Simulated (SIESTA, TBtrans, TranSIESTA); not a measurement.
# Transport through Pb(111) with the stacking steps - + -

Aim: how much does the transmission of Pb(111) with the stacking steps - + - hang on the level of theory, and what does each level cost? The current runs along the third cell vector; the first and last atoms are layers of the leads.

Main program and level: SIESTA 5.4.2, TranSIESTA 5.4.2 and TBtrans 5.4.2; PBE, numerical atomic orbitals (DZP), PseudoDojo norm-conserving files converted to PSML; other levels are named step by step, in the first sound run; inputs show where later runs differ.

### Step 1. Starting point

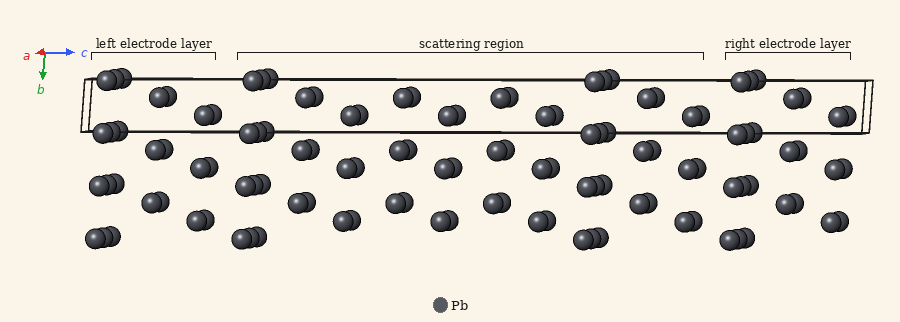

The cell as given, from the side, with the c axis across the page (lead dark grey). 2×3×1 cells are drawn. Some periodic images of atoms are drawn too.

The cell holds 16 atoms: 16 Pb. Its edges and angles: a = 3.557 Å, b = 3.557 Å, c = 46.465 Å, α = 90.0°, β = 90.0°, γ = 60.0°. Regions: left electrode layer, 3 atoms (3 Pb); scattering region, 10 atoms (10 Pb); right electrode layer, 3 atoms (3 Pb). The structure's axis is c.

As a file:

```xyz
16
Lattice="3.5567 0.0000 0.0000 1.7784 3.0802 0.0000 0.0000 0.0000 46.4651" Properties=species:S:1:pos:R:3 pbc="T T T"
Pb    0.0000    0.0000    1.4520
Pb    1.7784    1.0267    4.3561
Pb    3.5567    2.0535    7.2602
Pb    0.0000    0.0000   10.1643
Pb    1.7784    1.0267   13.0683
Pb    3.5567    2.0535   15.9724
Pb    1.7784    1.0267   18.8765
Pb    3.5567    2.0535   21.7805
Pb    1.7784    1.0267   24.6846
Pb    3.5567    2.0535   27.5887
Pb    0.0000    0.0000   30.4928
Pb    1.7784    1.0267   33.3968
Pb    3.5567    2.0535   36.3009
Pb    0.0000    0.0000   39.2050
Pb    1.7784    1.0267   42.1090
Pb    3.5567    2.0535   45.0131
```

### Step 2. The electrode

The half-infinite leads enter through self-energies, which come from the Hamiltonian of one bulk principal layer. This run also gives the lead's Fermi level, to which the junction is matched.

Input file ELEC.fdf:

```
SystemLabel ELEC
NumberOfAtoms 3
NumberOfSpecies 1
%block ChemicalSpeciesLabel
  1 82 Pb
%endblock ChemicalSpeciesLabel
LatticeConstant 1.0 Ang
%block LatticeVectors
  3.556747 0.000000 0.000000
  1.778374 3.080233 0.000000
  0.000000 0.000000 8.712216
%endblock LatticeVectors
AtomicCoordinatesFormat Ang
%block AtomicCoordinatesAndAtomicSpecies
  0.000000 0.000000 1.452036 1
  1.778374 1.026744 4.356108 1
  3.556747 2.053489 7.260180 1
%endblock AtomicCoordinatesAndAtomicSpecies
XC.Functional GGA
XC.Authors PBE
PAO.BasisSize DZP
PAO.EnergyShift 0.01 Ry
PAO.SplitNorm 0.15
Mesh.Cutoff 250 Ry
ElectronicTemperature 300 K
Spin non-polarized
MaxSCFIterations 200
SCF.MustConverge true
SCF.DM.Tolerance 0.0001
SCF.H.Tolerance 0.001 eV
SCF.Mixer.Method Pulay
SCF.Mixer.Weight 0.05
SCF.Mixer.History 10
WriteMullikenPop 1
%block kgrid.MonkhorstPack
  8 0 0 0.0
  0 8 0 0.0
  0 0 12 0.0
%endblock kgrid.MonkhorstPack
Diag.ParallelOverK true
TS.HS.Save true
TS.DE.Save true
```

Command:

```
$ OMP_NUM_THREADS=1 mpirun -n 4 siesta ELEC.fdf > dzp.lead.out
```

Output:

```text
[set-up: chosen lines alone; mixer, timer, moment and ruler lines and repeats of a warning are left out throughout]
                           *  WELCOME TO SIESTA  *
reinit: Reading from file ELEC.fdf
reinit: System Label: ELEC
Semicore shell(s) with 10 electrons included in the valence for Pb
%block PAO.Basis                 # Define Basis set
# WARNING: This information might be incomplete!
Pb                    4                    # Species label, number of l-shells
 n=6   0   2                         # n, l, Nzeta
   5.458      3.944
   1.000      1.000
 n=6   1   2                         # n, l, Nzeta
   7.641      5.652
   1.000      1.000
 n=5   2   1                         # n, l, Nzeta
   3.677
   1.000
 n=6   2   1                         # n, l, Nzeta
   7.641
   1.000
%endblock PAO.Basis
siesta: System type = bulk
initatomlists: Number of atoms, orbitals, and projectors:      3    54    54
redata: Spin configuration                          = none
redata: Mesh Cutoff                                 =   250.0000 Ry
redata: Max. number of SCF Iter                     =      200
Total number of electrons:    42.000000
siesta: k-grid: Number of k-points = 424
Attempting to read DM from file... Failed...
InitMesh: MESH = 30 x 30 x 90 = 81000
InitMesh: Mesh cutoff (required, used) =   250.000   262.167 Ry
[...]
iscf     Eharris(eV)        E_KS(eV)     FreeEng(eV)     dDmax    Ef(eV) dHmax(eV)
   scf:    1    -5745.546641    -5742.723402    -5742.726873  0.570394 -2.937749  2.752576
   scf:    2    -5742.855246    -5742.789695    -5742.793188  0.013260 -2.954344  2.556273
   scf:    3    -5743.478143    -5743.188283    -5743.192685  0.144476 -3.173469  0.051900
   scf:    4    -5743.185290    -5743.187067    -5743.191554  0.008978 -3.191943  0.142008
   scf:    5    -5743.189409    -5743.188369    -5743.192788  0.006444 -3.184946  0.016920
   scf:    6    -5743.188417    -5743.188395    -5743.192805  0.000768 -3.184091  0.002171
   scf:    7    -5743.188398    -5743.188397    -5743.192805  0.000075 -3.184047  0.000715
SCF Convergence by DM+H criterion
max |DM_out - DM_in|         :     0.0000753683
max |H_out - H_in|      (eV) :     0.0007151718
SCF cycle converged after 7 iterations
[...]
siesta: E_KS(eV) =            -5743.1884
[...]
Max    0.000001    constrained
[...]
siesta: Final energy (eV):
siesta:  Band Struct. =    -711.691123
siesta:       Kinetic =    2800.461458
siesta:       Hartree =    1054.896108
siesta:         Edftu =       0.000000
siesta:       Eso     =       0.000000
siesta:    Ext. field =       0.000000
siesta:         Exch. =   -1524.682756
siesta:         Corr. =    -104.254644
siesta:     Bulk bias =       0.000000
siesta:   Exch.-corr. =   -1628.937399
siesta:  Ion-electron =   -4697.634929
siesta:       Ion-ion =   -3271.973634
siesta:       Ekinion =       0.000000
siesta: D3 dispersion =       0.000000
siesta:         Total =   -5743.188397
siesta:         Fermi =      -3.184047
[...]
WARNING: BASIS_ENTHALPY and BASIS_HARRIS_ENTHALPY files are deprecated. They will be removed in future releases.
[...]
Mulliken Atomic Populations:
Atom #   charge [q] valence [e]  Species
     1    -0.000000   14.000000  Pb
     2     0.000000   14.000000  Pb
     3     0.000000   14.000000  Pb
--------------------
 Total     0.000000
[...]
Job completed
Job completed
```

Wall time 5.6 s (4 MPI ranks of Arm Neoverse V1, shared host); peak memory 0.66 GiB.

Numbers from this step:

* free energy: -5743.1928 eV
* Fermi energy: -3.184 eV
* orbitals: 54
* largest coupling past the next principal layer: 0 eV

SIESTA lists orbital radii in bohr. The longest on the lead's atoms, 7.64 bohr, is 4.04 Å, so two such orbitals overlap up to 8.09 Å; the nearest atoms of layers two apart are 11.80 Å apart. The projectors of the pseudopotentials let the Hamiltonian reach a little farther than the overlap.

A principal layer may touch only the next one. The stored Hamiltonian has no element past the next layer.

### Step 3. Self-consistent junction, 0 V, case PBE, DZP

This step: PBE, numerical atomic orbitals (DZP), PseudoDojo norm-conserving files converted to PSML; open system by non-equilibrium Green functions (TranSIESTA 5.4.2).

Now the junction itself. A periodic cycle gives a start, then the density is found from Green functions with open boundaries, summed on a complex contour that starts below the deepest valence shell.

Input file DEV.fdf:

```
SystemLabel DEV
NumberOfAtoms 16
NumberOfSpecies 1
%block ChemicalSpeciesLabel
  1 82 Pb
%endblock ChemicalSpeciesLabel
LatticeConstant 1.0 Ang
%block LatticeVectors
  3.556747 0.000000 0.000000
  1.778374 3.080233 0.000000
  0.000000 0.000000 46.465150
%endblock LatticeVectors
AtomicCoordinatesFormat Ang
%block AtomicCoordinatesAndAtomicSpecies
  0.000000 0.000000 1.452036 1
  1.778374 1.026744 4.356108 1
  3.556747 2.053489 7.260180 1
  0.000000 0.000000 10.164251 1
  1.778374 1.026744 13.068323 1
  3.556747 2.053489 15.972395 1
  1.778374 1.026744 18.876467 1
  3.556747 2.053489 21.780539 1
  1.778374 1.026744 24.684611 1
  3.556747 2.053489 27.588683 1
  0.000000 0.000000 30.492754 1
  1.778374 1.026744 33.396826 1
  3.556747 2.053489 36.300898 1
  0.000000 0.000000 39.204970 1
  1.778374 1.026744 42.109042 1
  3.556747 2.053489 45.013114 1
%endblock AtomicCoordinatesAndAtomicSpecies
XC.Functional GGA
XC.Authors PBE
PAO.BasisSize DZP
PAO.EnergyShift 0.01 Ry
PAO.SplitNorm 0.15
Mesh.Cutoff 250 Ry
ElectronicTemperature 300 K
Spin non-polarized
MaxSCFIterations 200
SCF.MustConverge true
SCF.DM.Tolerance 0.002
SCF.H.Tolerance 0.03 eV
TS.SCF.DM.Tolerance 0.0001
TS.SCF.H.Tolerance 2.205e-04 Ry
SCF.Mixer.Method Pulay
SCF.Mixer.Weight 0.05
SCF.Mixer.History 10
WriteMullikenPop 1
%block kgrid.MonkhorstPack
  8 0 0 0.0
  0 8 0 0.0
  0 0 2 0.0
%endblock kgrid.MonkhorstPack
%block TS.Elecs
  Left
  Right
%endblock TS.Elecs
%block TS.Elec.Left
  HS ELEC.TSHS
  DM-init bulk
  chemical-potential Left
  semi-inf-direction -A3
  electrode-position 1
  bulk true
  Eta 0.0001 eV
  Out-of-core true
  tbt.Out-of-core false
%endblock TS.Elec.Left
%block TS.Elec.Right
  HS ELEC.TSHS
  DM-init bulk
  chemical-potential Right
  semi-inf-direction +A3
  electrode-position end -1
  bulk true
  Eta 0.0001 eV
  Out-of-core true
  tbt.Out-of-core false
%endblock TS.Elec.Right
%block TS.ChemPots
  Left
  Right
%endblock TS.ChemPots
%block TS.ChemPot.Left
  mu V/2
  contour.eq
    begin
      C-Left
      T-Left
    end
%endblock TS.ChemPot.Left
%block TS.Contour.C-Left
  part circle
  from -40.0 eV + V/2 to -10 kT + V/2
  points 25
  method g-legendre
%endblock TS.Contour.C-Left
%block TS.Contour.T-Left
  part tail
  from prev to inf
  points 10
  method g-fermi
%endblock TS.Contour.T-Left
%block TS.ChemPot.Right
  mu -V/2
  contour.eq
    begin
      C-Right
      T-Right
    end
%endblock TS.ChemPot.Right
%block TS.Contour.C-Right
  part circle
  from -40.0 eV - V/2 to -10 kT - V/2
  points 25
  method g-legendre
%endblock TS.Contour.C-Right
%block TS.Contour.T-Right
  part tail
  from prev to inf
  points 10
  method g-fermi
%endblock TS.Contour.T-Right
TS.Elecs.Neglect.Principal true
TS.Contours.Eq.Pole 2.5 eV
%block TS.Contours.nEq
  neq
%endblock TS.Contours.nEq
%block TS.Contour.nEq.neq
  part line
  from -|V|/2 - 5 kT to |V|/2 + 5 kT
  delta 0.02 eV
  method mid-rule
%endblock TS.Contour.nEq.neq
Diag.ParallelOverK true
SaveElectrostaticPotential true
DM.UseSaveDM true
SolutionMethod transiesta
TS.Voltage 0 eV
TS.SCF.dQ.Converge false
TS.Contours.nEq.Eta 0.005 eV
```

Command:

```
$ OMP_NUM_THREADS=1 mpirun -n 4 siesta DEV.fdf > dzp.scf0.out
```

Output:

```text
[set-up: chosen lines alone; mixer, timer, moment and ruler lines and repeats of a warning are left out throughout]
                           *  WELCOME TO SIESTA  *
reinit: Reading from file DEV.fdf
reinit: System Label: DEV
Semicore shell(s) with 10 electrons included in the valence for Pb
# WARNING: This information might be incomplete!
siesta: System type = bulk
initatomlists: Number of atoms, orbitals, and projectors:     16   288   288
redata: Spin configuration                          = none
redata: Mesh Cutoff                                 =   250.0000 Ry
redata: Max. number of SCF Iter                     =      200
Total number of electrons:   224.000000
siesta: k-grid: Number of k-points = 77
Electrode: Left has very few k-points in the semi-infinite direction, at least 20 is recommended.
ts: Voltage                                         =    0.0000 Volts
ts: Electronic temperature                          =  300.000000 K
ts: Solution method                                 =    BTD
ts:           >> Electrodes <<
ts: >> Left
ts:   Semi-infinite direction for electrode         = negative wrt. E3
ts:   Chemical shift                                =    0.000000 eV
ts:   Electronic temperature                        =  300.000000 K
ts:   Bulk H, S in electrode region                 =    T
ts: >> Right
ts:   Semi-infinite direction for electrode         = positive wrt. E3
ts:   Chemical shift                                =    0.000000 eV
ts:   Electronic temperature                        =  300.000000 K
ts:   Bulk H, S in electrode region                 =    T
ts:            >> Residual contour <<
ts:    Number of poles                              =   16
ts:          >> Equilibrium contour <<
 Left principal cell is perfect!
 Right principal cell is perfect!
Attempting to read DM, EDM from TSDE file... Failed...
Attempting to read DM from file... Failed...
transiesta: Initialization run using siesta
InitMesh: MESH = 30 x 30 x 450 = 405000
InitMesh: Mesh cutoff (required, used) =   250.000   259.222 Ry
[...]
iscf     Eharris(eV)        E_KS(eV)     FreeEng(eV)     dDmax    Ef(eV) dHmax(eV)
   scf:    1   -30641.311707   -30627.269774   -30627.289569  0.575072 -2.949969 10.040741
   scf:    2   -30543.756445   -30601.977075   -30601.993825  0.081721 -2.717332 89.632561
   scf:    3   -30635.776604   -30626.834778   -30626.856932  0.043499 -2.935768 21.948562
   scf:    4   -30628.881242   -30628.256578   -30628.278682  0.016022 -2.994868  7.295071
   scf:    5   -30626.779900   -30628.755015   -30628.777559  0.140660 -3.654134 19.489075
   scf:    6   -30626.845016   -30627.854668   -30627.876675  0.005351 -3.666226 24.884820
   scf:    7   -30630.004676   -30630.174930   -30630.198017  0.029355 -3.636002  1.112041
   scf:    8   -30629.745454   -30630.018380   -30630.041185  0.006651 -3.634116  6.616212
   scf:    9   -30629.156625   -30629.643044   -30629.665419  0.006035 -3.631663 11.990971
   scf:   10   -30630.224411   -30629.971729   -30629.994462  0.005285 -3.635203  7.451158
   scf:   11   -30630.225454   -30630.176149   -30630.199220  0.007807 -3.641975  0.988412
   scf:   12   -30630.179578   -30630.179876   -30630.202980  0.001273 -3.643091  0.069420
   scf:   13   -30630.178405   -30630.179449   -30630.202558  0.000222 -3.643005  0.369732
   scf:   14   -30630.180031   -30630.179802   -30630.202918  0.000177 -3.644500  0.180543
   scf:   15   -30630.179940   -30630.179895   -30630.203026  0.000203 -3.646666  0.066898
   scf:   16   -30630.179859   -30630.179892   -30630.203041  0.000237 -3.649318  0.022091
SCF Convergence by DM+H criterion
max |DM_out - DM_in|         :     0.0002372662
max |H_out - H_in|      (eV) :     0.0220905798
SCF cycle converged after 16 iterations
[...]
*  WELCOME TO TRANSIESTA  *
[...]
transiesta: Initializing bulk DM in electrodes.
[...]
transiesta: Charge distribution, target =    224.00000
Total charge                  [Q]  :    223.99662
Device                        [D]  :    139.45071
Left                          [E1] :    41.44715
Left                 / device [C1] :     0.54958
Right                         [E2] :    41.44715
Right                / device [C2] :     0.54918
Other                         [O]  :      0.55285
Excess charge                [dQ]  : -3.37528E-03
ts-q:         D        E1        C1        E2        C2         dQ
ts-q:   139.353    41.447     0.567    41.447     0.565 -0.683E-01
[...]
iscf     Eharris(eV)        E_KS(eV)     FreeEng(eV)     dDmax    Ef(eV) dHmax(eV)
ts-scf:    1   -33895.476570   -33895.968944   -33895.968944  0.007432 -3.649318  6.306041
ts-q:   140.739    41.447     0.766    41.447     0.632  0.158E+01
ts-scf:    2   -33835.664848   -33893.015904   -33893.015904  0.184891 -3.649318 54.492533
ts-q:   139.585    41.447    -0.061    41.447     0.594 -0.434E+00
ts-scf:    3   -33843.496312   -33874.363900   -33874.363900  0.224495 -3.649318 35.640046
ts-q:   139.469    41.447     0.422    41.447     0.422 -0.240E+00
[... further lines left out ...]
ts-q:   139.443    41.447     0.556    41.447     0.554  0.292E-03
ts-scf:    7   -33895.987811   -33896.178346   -33896.178346  0.003196 -3.649318  0.105560
ts-q:   139.443    41.447     0.555    41.447     0.554 -0.990E-03
ts-scf:    8   -33896.169542   -33896.174333   -33896.174333  0.000684 -3.649318  0.160365
ts-q:   139.451    41.447     0.555    41.447     0.554  0.607E-02
ts-scf:    9   -33896.230275   -33896.201309   -33896.201309  0.000873 -3.649318  0.219297
ts-q:   139.429    41.447     0.552    41.447     0.551 -0.210E-01
ts-scf:   10   -33895.920827   -33896.073867   -33896.073867  0.001581 -3.649318  0.791970
ts-q:   139.460    41.447     0.555    41.447     0.553  0.158E-01
ts-scf:   11   -33896.402853   -33896.240221   -33896.240221  0.002271 -3.649318  0.755147
ts-q:   139.427    41.447     0.550    41.447     0.552 -0.237E-01
ts-scf:   12   -33895.842374   -33896.063052   -33896.063052  0.002445 -3.649318  0.899336
ts-q:   139.446    41.447     0.553    41.447     0.553 -0.214E-02
ts-scf:   13   -33896.269090   -33896.162791   -33896.162791  0.001338 -3.649318  0.037958
ts-q:   139.446    41.447     0.553    41.447     0.553 -0.165E-02
ts-scf:   14   -33896.171542   -33896.167059   -33896.167059  0.000182 -3.649318  0.022356
ts-q:   139.446    41.447     0.553    41.447     0.553 -0.127E-02
ts-scf:   15   -33896.171883   -33896.169387   -33896.169387  0.000091 -3.649318  0.011518
ts-q:   139.446    41.447     0.553    41.447     0.553 -0.895E-03
ts-scf:   16   -33896.172692   -33896.170954   -33896.170954  0.000153 -3.649318  0.005328
ts-q:   139.446    41.447     0.553    41.447     0.553 -0.958E-03
ts-scf:   17   -33896.170075   -33896.170529   -33896.170529  0.000028 -3.649318  0.003632
ts-q:   139.446    41.447     0.553    41.447     0.553 -0.834E-03
ts-scf:   18   -33896.171510   -33896.170991   -33896.170991  0.000046 -3.649318  0.000608
SCF Convergence by DM+H criterion
max |DM_out - DM_in|         :     0.0000463350
max |H_out - H_in|      (eV) :     0.0006081459
     Q(TS) - Q(dev)          :    -0.0008337528
SCF cycle converged after 18 iterations
[...]
siesta: E_KS(eV) =           -30630.1836
[...]
Max    0.097328    constrained
[...]
Max    0.059014    constrained
[...]
transiesta: Charge distribution, target =    224.00000
Total charge                  [Q]  :    223.99917
Device                        [D]  :    139.44604
Left                          [E1] :    41.44715
Left                 / device [C1] :     0.55309
Right                         [E2] :    41.44715
Right                / device [C2] :     0.55289
Other                         [O]  :      0.55285
Excess charge                [dQ]  : -8.33753E-04
[...]
siesta: Final energy (eV):
siesta:  Band Struct. =   -3897.054503
siesta:       Kinetic =   14936.309002
siesta:       Hartree =    5524.788019
siesta:         Edftu =       0.000000
siesta:       Eso     =       0.000000
siesta:    Ext. field =       0.000000
siesta:         Exch. =   -8131.693462
siesta:         Corr. =    -556.032247
siesta:     Bulk bias =       0.000000
siesta:   Exch.-corr. =   -8687.725709
siesta:  Ion-electron =  -24953.232490
siesta:       Ion-ion =  -17450.322471
siesta:       Ekinion =       0.000000
siesta: D3 dispersion =       0.000000
siesta:         Total =  -30630.183648
ts:         E-dN  =       0.000000
ts:     Band Stru =   -2440.159493
ts:       Kinetic =    9339.094366
ts:      Ion-elec =  -22622.005196
ts:         Total =  -33896.170991
siesta:         Fermi =      -3.649318
siesta: Atomic forces (eV/Ang):
siesta:      1    0.000000    0.000000    0.001066
siesta:      2    0.000000    0.000001    0.003745
siesta:      3   -0.000003   -0.000002   -0.095469
siesta:      4    0.000000    0.000000    0.019782
siesta:      5   -0.000001   -0.000000   -0.032423
siesta:      6   -0.000002   -0.000001   -0.059014
siesta:      7    0.000001    0.000000    0.030963
siesta:      8   -0.000000   -0.000000   -0.031938
siesta:      9    0.000002    0.000001    0.058721
siesta:     10    0.000001    0.000000    0.032473
siesta:     11   -0.000000   -0.000000   -0.014547
siesta:     12    0.000000    0.000000   -0.007843
siesta:     13    0.000000   -0.000000    0.000017
siesta:     14    0.000003    0.000002    0.097328
siesta:     15   -0.000001    0.000000   -0.001770
siesta:     16    0.000000   -0.000000   -0.001174
siesta: ----------------------------------------
siesta:    Tot    0.000001    0.000000   -0.000083
[...]
WARNING: BASIS_ENTHALPY and BASIS_HARRIS_ENTHALPY files are deprecated. They will be removed in future releases.
[...]
Mulliken Atomic Populations:
Atom #   charge [q] valence [e]  Species
     1    -0.000000   14.000000  Pb
     2    -0.000044   14.000044  Pb
     3    -0.000074   14.000074  Pb
     4     0.000346   13.999654  Pb
     5     0.002255   13.997745  Pb
     6    -0.000780   14.000780  Pb
     7    -0.001334   14.001334  Pb
     8    -0.001340   14.001340  Pb
     9    -0.000779   14.000779  Pb
    10     0.002144   13.997856  Pb
    11     0.000191   13.999809  Pb
    12     0.000156   13.999844  Pb
    13     0.000112   13.999888  Pb
    14    -0.000005   14.000005  Pb
    15    -0.000014   14.000014  Pb
    16     0.000000   14.000000  Pb
--------------------
 Total     0.000834
[...]
Job completed
Job completed
```

Elapsed: 95 s, on 4 MPI ranks; peak memory 0.96 GiB.

Numbers from this step:

* orbitals: 288
* excess charge of the open region: -8.34e-4 e

The open region is not held to a fixed charge; it ends 8.3e-4 electron under neutrality, which is small.

(Part 1 of 3 ends here.)

[Logs are printed without paths, hosts, clocks, repeated set-up lines and the standing remarks that a program may print on its own settings, such as how far it seeks lower states.]

[Hosts, paths, dates, database ids (printed as entryN), source tags and the programs' standing remarks are cut or masked in the printed files.]

[The hand estimate by Mott's formula is printed only where it lies within 25 % of the full integral.]
